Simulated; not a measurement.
# SnH₆O₄: geometry relaxation (part 2 of 2)

The same run, continued: SnH₆O₄; RKS BLYP-D4/def2-SVP. It belongs to a series of runs on one base structure; here: end point A relaxed.

Trajectory as extended XYZ, continued
```
11
Properties=species:S:1:pos:R:3:forces:R:3 step=6 energy=-14108.65843
Sn   -0.5770   -0.2931    0.0452   -0.0245   0.0220  -0.0100
O     0.6881    0.0900    1.5659    0.0729  -0.1334   0.0204
O     0.3159   -1.7183   -1.0518   -0.0891  -0.0325  -0.0321
O    -2.3896   -1.0054    0.5384   -0.0316   0.0871   0.0203
O    -0.8971    1.4803   -0.8384    0.0459   0.0207  -0.0006
H     2.3476    1.1772    0.1235    0.1553   0.1025  -0.2937
H     2.7186    1.4191   -0.5190   -0.1612  -0.0936   0.3033
H     1.2031   -0.7254    1.7606   -0.0646   0.1112  -0.0228
H    -0.3673   -2.1739   -1.5914    0.0676   0.0343   0.0481
H    -2.9780   -0.2501    0.7621    0.0800  -0.0775  -0.0276
H    -0.0644    1.9997   -0.7948   -0.0506  -0.0408  -0.0053
11
Properties=species:S:1:pos:R:3:forces:R:3 step=7 energy=-14108.66175
Sn   -0.5800   -0.2992    0.0382    0.0190  -0.0660  -0.0022
O     0.7076    0.0570    1.5471    0.0688  -0.0935   0.0118
O     0.2809   -1.7547   -1.0445   -0.0801  -0.0274  -0.0511
O    -2.3925   -0.9911    0.5532   -0.0689   0.1286   0.0326
O    -0.8891    1.4658   -0.8651    0.0716   0.0315   0.0155
H     2.3356    1.2225    0.1440    0.1664   0.1120  -0.2395
H     2.7439    1.5105   -0.4543   -0.1731  -0.1062   0.2540
H     1.2250   -0.7609    1.7245   -0.0814   0.1124  -0.0413
H    -0.4104   -2.2015   -1.5815    0.0722   0.0431   0.0555
H    -2.9705   -0.2249    0.7681    0.0645  -0.1028  -0.0233
H    -0.0506    1.9767   -0.8295   -0.0590  -0.0319  -0.0121
11
Properties=species:S:1:pos:R:3:forces:R:3 step=8 energy=-14108.66599
Sn   -0.5855   -0.3265    0.0233   -0.0042  -0.0099  -0.0007
O     0.7353    0.0346    1.5018    0.0680  -0.1235   0.0199
O     0.2401   -1.8044   -1.0571   -0.0844  -0.0195  -0.0295
O    -2.4057   -0.9634    0.5831   -0.0426   0.1066   0.0212
O    -0.8729    1.4382   -0.8879    0.0831   0.0389  -0.0073
H     2.3225    1.2803    0.1998    0.1450   0.1138  -0.1909
H     2.7499    1.6193   -0.3550   -0.1479  -0.1040   0.1945
H     1.2613   -0.7812    1.6626   -0.0712   0.1095  -0.0222
H    -0.4629   -2.2457   -1.5825    0.0627   0.0337   0.0427
H    -2.9615   -0.1794    0.7924    0.0718  -0.0973  -0.0260
H    -0.0208    1.9284   -0.8803   -0.0803  -0.0483  -0.0017
11
Properties=species:S:1:pos:R:3:forces:R:3 step=9 energy=-14108.66967
Sn   -0.5832   -0.3478    0.0116   -0.0218  -0.0328   0.0068
O     0.7657   -0.0105    1.4712    0.0170  -0.0548  -0.0096
O     0.1897   -1.8584   -1.0632   -0.0432   0.0065   0.0002
O    -2.4098   -0.9335    0.6088    0.0047   0.0845   0.0028
O    -0.8412    1.4084   -0.9251    0.0855   0.0337   0.0005
H     2.3009    1.3628    0.2461    0.1081   0.0826  -0.1195
H     2.7395    1.7481   -0.2645   -0.1115  -0.0781   0.1217
H     1.2870   -0.8304    1.6157   -0.0324   0.0506  -0.0115
H    -0.5274   -2.2846   -1.5801    0.0282   0.0182   0.0209
H    -2.9427   -0.1342    0.8151    0.0431  -0.0645  -0.0160
H     0.0214    1.8801   -0.9356   -0.0776  -0.0458   0.0038
11
Properties=species:S:1:pos:R:3:forces:R:3 step=10 energy=-14108.67200
Sn   -0.5813   -0.3725   -0.0016   -0.0118  -0.0118   0.0056
O     0.7939   -0.0524    1.4366   -0.0196   0.0047  -0.0183
O     0.1432   -1.9162   -1.0631   -0.0231   0.0250   0.0197
O    -2.4141   -0.8989    0.6307    0.0335   0.0436  -0.0142
O    -0.7954    1.3780   -0.9607    0.0316   0.0046   0.0007
H     2.2726    1.4321    0.2886    0.0940   0.0919  -0.1020
H     2.6966    1.8776   -0.1833   -0.0985  -0.0890   0.1016
H     1.3144   -0.8735    1.5641    0.0097  -0.0137   0.0052
H    -0.5853   -2.3224   -1.5784    0.0038  -0.0017  -0.0006
H    -2.9204   -0.0835    0.8359    0.0159  -0.0254  -0.0069
H     0.0757    1.8317   -0.9687   -0.0355  -0.0283   0.0091
11
Properties=species:S:1:pos:R:3:forces:R:3 step=11 energy=-14108.67300
Sn   -0.5700   -0.3852   -0.0065   -0.0385  -0.0249  -0.0066
O     0.8174   -0.0807    1.4228   -0.0253   0.0205  -0.0198
O     0.1183   -1.9497   -1.0612   -0.0092   0.0244   0.0206
O    -2.4097   -0.8730    0.6342    0.0288   0.0234  -0.0044
O    -0.7639    1.3602   -0.9784    0.0202  -0.0063   0.0078
H     2.2399    1.4666    0.3000    0.0903   0.0981  -0.0850
H     2.6477    1.9505   -0.1474   -0.0902  -0.0946   0.0859
H     1.3291   -0.9073    1.5484    0.0187  -0.0260   0.0063
H    -0.6184   -2.3420   -1.5757    0.0007   0.0024   0.0017
H    -2.9000   -0.0477    0.8375    0.0120  -0.0156  -0.0065
H     0.1094    1.8082   -0.9736   -0.0076  -0.0014   0.0000
11
Properties=species:S:1:pos:R:3:forces:R:3 step=12 energy=-14108.67366
Sn   -0.5706   -0.3947   -0.0112    0.0220  -0.0066   0.0032
O     0.8292   -0.1028    1.4081   -0.0076   0.0102  -0.0048
O     0.1007   -1.9730   -1.0543   -0.0247   0.0093  -0.0025
O    -2.4105   -0.8591    0.6415    0.0049   0.0243  -0.0047
O    -0.7346    1.3509   -0.9882   -0.0117  -0.0143   0.0028
H     2.2297    1.4973    0.3081    0.0635   0.0865  -0.0685
H     2.6104    2.0088   -0.1306   -0.0663  -0.0862   0.0706
H     1.3341   -0.9342    1.5334    0.0008  -0.0069  -0.0010
H    -0.6387   -2.3566   -1.5718    0.0115  -0.0012   0.0027
H    -2.8925   -0.0269    0.8359    0.0026  -0.0137  -0.0021
H     0.1425    1.7905   -0.9708    0.0050  -0.0015   0.0043
11
Properties=species:S:1:pos:R:3:forces:R:3 step=13 energy=-14108.67405
Sn   -0.5625   -0.4031   -0.0130   -0.0111   0.0120  -0.0108
O     0.8427   -0.1099    1.4001    0.0047  -0.0223  -0.0002
O     0.0891   -1.9881   -1.0577   -0.0081   0.0030   0.0030
O    -2.4057   -0.8462    0.6438   -0.0020   0.0044   0.0036
O    -0.7212    1.3410   -0.9930    0.0045  -0.0063   0.0003
H     2.2196    1.5117    0.3186    0.0186   0.0346  -0.0267
H     2.5789    2.0342   -0.1208   -0.0183  -0.0314   0.0256
H     1.3409   -0.9448    1.5311   -0.0017   0.0098   0.0031
H    -0.6549   -2.3668   -1.5720    0.0062   0.0048   0.0065
H    -2.8825   -0.0092    0.8297    0.0094  -0.0094  -0.0039
H     0.1555    1.7814   -0.9667   -0.0023   0.0007  -0.0005
11
Properties=species:S:1:pos:R:3:forces:R:3 step=14 energy=-14108.67413
Sn   -0.5597   -0.4043   -0.0146   -0.0012  -0.0119   0.0015
O     0.8490   -0.1237    1.3977    0.0002  -0.0009  -0.0027
O     0.0816   -1.9954   -1.0554   -0.0008   0.0003  -0.0025
O    -2.4032   -0.8408    0.6455   -0.0028   0.0066   0.0026
O    -0.7118    1.3372   -0.9997    0.0094  -0.0001   0.0058
H     2.2118    1.5306    0.3207   -0.0001  -0.0027   0.0014
H     2.5693    2.0545   -0.1158    0.0001   0.0015  -0.0003
H     1.3412   -0.9621    1.5290   -0.0054   0.0079  -0.0047
H    -0.6649   -2.3721   -1.5673    0.0023   0.0026   0.0028
H    -2.8779   -0.0019    0.8270    0.0015  -0.0048  -0.0008
H     0.1644    1.7781   -0.9671   -0.0032   0.0016  -0.0030
```

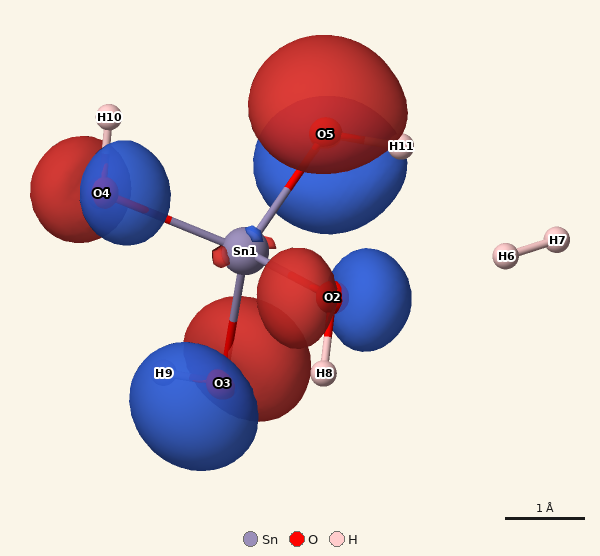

Fig. 1: The HOMO at ±0.1 Å⁻³ᐟ² (red and blue are the two phases), seen at a tilt. Its energy is −6.78 eV.

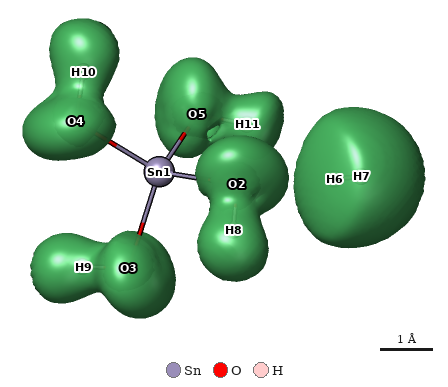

Fig. 2: Isosurface of the electron localisation function at 0.75 (green), seen at a tilt. Only the valence region is drawn (cores and ρ < 0.01 e/Å³ removed). Values along some short contacts: O2···H6 (2.40 Å): the ELF is only about 0.05 between them (a non-bonded, intermolecular contact). Sn–O (2.01 Å): the ELF peaks at about 0.85 in the valence shell of O, 0.6 Å from its nucleus, and drops to about 0.15 between the two atoms.

This output came from the following input.

Input file
```yaml
crystal:
  periodic: [false, false, false]
  atoms:
    - { symbol: Sn, position_ang: [-0.458135, -0.187733, 0.045875] }
    - { symbol: O, position_ang: [0.716976, 0.169576, 1.672351] }
    - { symbol: O, position_ang: [0.492399, -1.529228, -1.105067] }
    - { symbol: O, position_ang: [-2.237384, -1.019913, 0.460988] }
    - { symbol: O, position_ang: [-0.86482, 1.594072, -0.777141] }
    - { symbol: H, position_ang: [2.120071, 0.907849, 0.042018] }
    - { symbol: H, position_ang: [2.213145, 0.996462, -0.651952] }
    - { symbol: H, position_ang: [1.095116, -0.687714, 1.963444] }
    - { symbol: H, position_ang: [-0.181467, -2.047815, -1.594117] }
    - { symbol: H, position_ang: [-2.85606, -0.318157, 0.754216] }
    - { symbol: H, position_ang: [-0.04004, 2.122702, -0.810514] }
basis:
  gaussian: { orbitals: def2-SVP }
hamiltonian:
  xc: blyp
  dispersion: d4
relax:
  f_tol: 0.03
  max_steps: 50
output:
  orbitals: {}
```

Launch command:
```bash
dft run input.yaml --threads 2 --pin off --max-ram 3072MiB --backend cpu --events-out ev --progress --plain --runs-dir out
```

Results in brief

- outcome: converged
- total energy: −14108.6745 eV
- mean-field energy: −14108.2542 eV
- largest force (length of the vector) at the end: 0.012 eV/Å
- hardware: 2 threads of Intel Xeon (Sapphire Rapids), 16 GiB of memory available, shared host
- wall time: 34 s (CPU time 65 s)
- peak memory: 0.18 GiB
